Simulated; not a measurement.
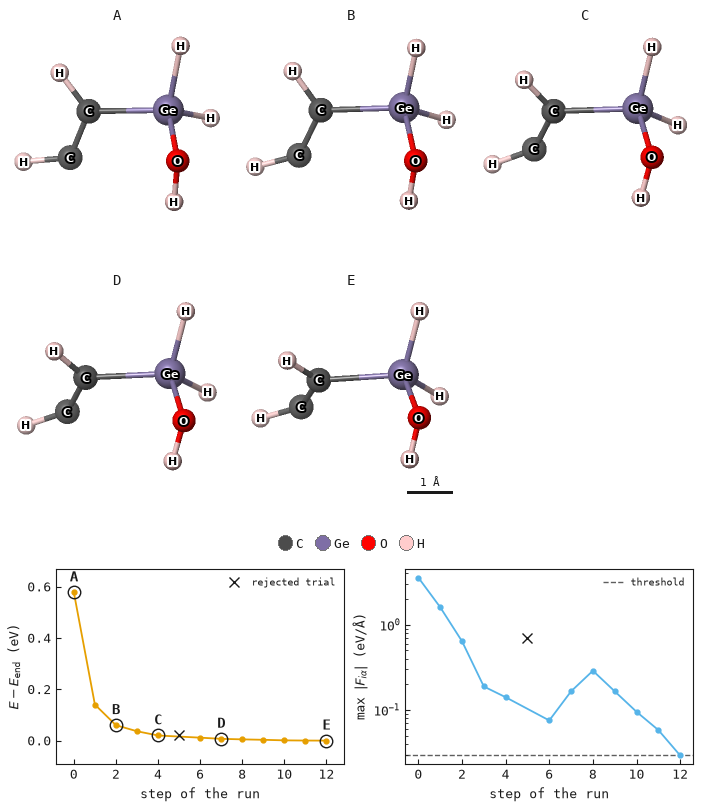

Frames of a relaxation of C2H5GeO (multiplicity 2) (coarse preliminary run), marked on the history of the run. The picture is a ball-and-stick view, seen at a tilt.

The start comes from a force field.

Method: UKS PBE-D4/def2-SVP.

Input file:
```yaml
crystal:
  periodic: [false, false, false]
  atoms:
    - {symbol: C, position_ang: [-0.584100, 1.257500, -1.075500]}
    - {symbol: C, position_ang: [0.427900, 0.814900, -0.454900]}
    - {symbol: Ge, position_ang: [0.313500, -0.909300, 0.363200]}
    - {symbol: O, position_ang: [-0.853600, -0.899300, 1.629500]}
    - {symbol: H, position_ang: [-0.592200, 2.270800, -1.578400]}
    - {symbol: H, position_ang: [1.349800, 1.409600, -0.406600]}
    - {symbol: H, position_ang: [1.740700, -1.232300, 1.034400]}
    - {symbol: H, position_ang: [0.056900, -1.966000, -0.699900]}
    - {symbol: H, position_ang: [-1.770200, -0.792200, 1.171200]}
basis:
  gaussian: {orbitals: def2-SVP}
magnetization: {spin_polarized: true, initial_magnetization: 1}
hamiltonian: {xc: pbe, dispersion: d4}
relax: {f_tol: 0.03, max_steps: 200}
```

Command:
```bash
dft run in.yaml --threads 4 --pin off --events-out ev --progress --plain --max-ram 10444MiB
```

**Describe the path.**

The atom that moves furthest after the best rigid fit is H6 (0.92 Å). By element the largest moves are H 0.92 Å, C 0.54 Å, O 0.29 Å, Ge 0.08 Å. Some distances before and after: Ge3–O4 1.722 → 1.807 Å, Ge3–H7 1.610 → 1.549 Å, C2–Ge3 1.912 → 1.968 Å, O4–H9 1.030 → 0.975 Å. Bond angles that change, for instance: C2–C1–H5 122.4° → 140.7°, H7–Ge3–H8 107.6° → 113.2°, O4–Ge3–H7 107.2° → 102.6°. Among other motions, groups turn about C2–Ge3 by about 50°. After 11 accepted moves (12 points after the start) the energy has fallen by 0.577 eV. Largest force component: 3.6 eV/Å at the start, 0.029 eV/Å at the end. The line search rejected the trial step at point 5 of the run, counted from 0. From step 0 to 2: H5 moves most (0.19 Å), energy −0.517 eV. From step 2 to 4: H6 moves most (0.40 Å), energy −0.040 eV. From step 4 to 7: H6 moves most (0.20 Å), energy −0.013 eV. From step 7 to 12: H6 moves most (0.24 Å), energy −0.007 eV.

```json
{"step": "0", "E − E(0), eV": "0.0000", "largest force component, eV/Å": "3.5765", "note": ""}
{"step": "1", "E − E(0), eV": "-0.4370", "largest force component, eV/Å": "1.6082", "note": ""}
{"step": "2", "E − E(0), eV": "-0.5173", "largest force component, eV/Å": "0.6407", "note": ""}
{"step": "3", "E − E(0), eV": "-0.5409", "largest force component, eV/Å": "0.1886", "note": ""}
{"step": "4", "E − E(0), eV": "-0.5573", "largest force component, eV/Å": "0.1411", "note": ""}
{"step": "5", "E − E(0), eV": "-0.5545", "largest force component, eV/Å": "0.7061", "note": "rejected"}
{"step": "6", "E − E(0), eV": "-0.5659", "largest force component, eV/Å": "0.0753", "note": ""}
{"step": "7", "E − E(0), eV": "-0.5704", "largest force component, eV/Å": "0.1655", "note": ""}
{"step": "8", "E − E(0), eV": "-0.5725", "largest force component, eV/Å": "0.2888", "note": ""}
{"step": "9", "E − E(0), eV": "-0.5742", "largest force component, eV/Å": "0.1656", "note": ""}
{"step": "10", "E − E(0), eV": "-0.5764", "largest force component, eV/Å": "0.0952", "note": ""}
{"step": "11", "E − E(0), eV": "-0.5771", "largest force component, eV/Å": "0.0581", "note": ""}
{"step": "12", "E − E(0), eV": "-0.5774", "largest force component, eV/Å": "0.0292", "note": ""}
```

The run behind this (9 atoms in its input) needed 18 s of wall time on 4 threads of Arm Neoverse V2. The host was shared, and the program was a development build.
